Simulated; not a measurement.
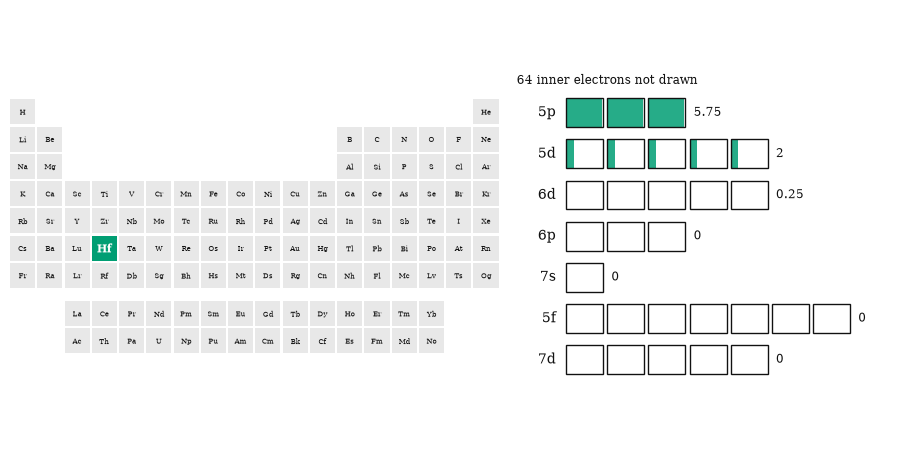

Left, the place of hafnium in the periodic table; right, the outer shells as the input fills them: a box for each of the 2l + 1 orbitals, shaded by the share of the shell that is filled, with the electron count at the right.

# Atomic calculation, with input and output: Hf

Hf, configuration [Kr] 4d10 4f14 5s2 5p5.75 5d2 6s2 6d0.25 6p0 7s0 5f0 7d0. Level asked for: scalar-relativistic Kohn-Sham, SOGGA, spin-polarised, spherical densities, finite nucleus (a radial solver).

Input:
```
Z 72
configuration [Kr] 4d10 4f14 5s2 5p5.75 5d2 6s2 6d0.25 6p0 7s0 5f0 7d0
relativity scalar-relativistic
functional sogga,pbe
spin polarised
nucleus finite rms 5.347 fm
c 137.035999084
```

Energies in input and log are in hartree, lengths in bohr (the nuclear radius in fm).

Output:
```
1s      1   1.0000       -2397.63051589
2s      1   1.0000        -410.14375154
2p      1   3.0000        -360.27448709
3s      1   1.0000         -93.50641338
3p      1   3.0000         -78.60151300
3d      1   5.0000         -60.92638056
4s      1   1.0000         -18.89420744
4p      1   3.0000         -14.00229903
4d      1   5.0000          -7.67413687
4f      1   7.0000          -0.70546361
5s      1   1.0000          -2.55605552
5p      1   3.0000          -1.40197145
5d      1   2.0000          -0.17709680
6s      1   1.0000          -0.24513115
6d      1   0.2500          -0.01048377
6p      1   0.0000          -0.28458405
7s      1   0.0000          -0.11938887
5f      1   0.0000          -0.03395029
7d      1   0.0000          -0.03841273
1s      2   1.0000       -2397.62980083
2s      2   1.0000        -410.14114165
2p      2   3.0000        -360.27209604
3s      2   1.0000         -93.50573171
3p      2   3.0000         -78.60067052
3d      2   5.0000         -60.92474655
4s      2   1.0000         -18.89211553
4p      2   3.0000         -14.00020418
4d      2   5.0000          -7.67130700
4f      2   7.0000          -0.69665435
5s      2   1.0000          -2.52400508
5p      2   2.7500          -1.35968347
5d      2   0.0000          -0.82896982
6s      2   1.0000          -0.21059458
6d      2   0.0000          -0.07929319
6p      2   0.0000          -0.28458405
7s      2   0.0000          -0.11938887
5f      2   0.0000          -0.03395029
7d      2   0.0000          -0.03841273
Etot -15070.743066404135
Ekin 16506.31842443225
Encl -37174.2646545912
Eh 5899.568560604366
Exc -302.365396849553
err 0.000635475160646002
it 170
```

What the run reported:

| quantity | value |
| --- | --- |
| outcome | not converged |
| total energy | −15070.7431 hartree |
| kinetic energy | 16506.3184 hartree |
| electron–nucleus energy | −37174.2647 hartree |
| Hartree energy | 5899.5686 hartree |
| exchange–correlation energy | −302.365397 hartree |
| SCF iterations | 170 |
| hardware | 1 CPU thread, shared host |
| wall time | 2.7 s |

Diagnosis:

The run did not meet its convergence test in 170 iterations, so its last values are not results.
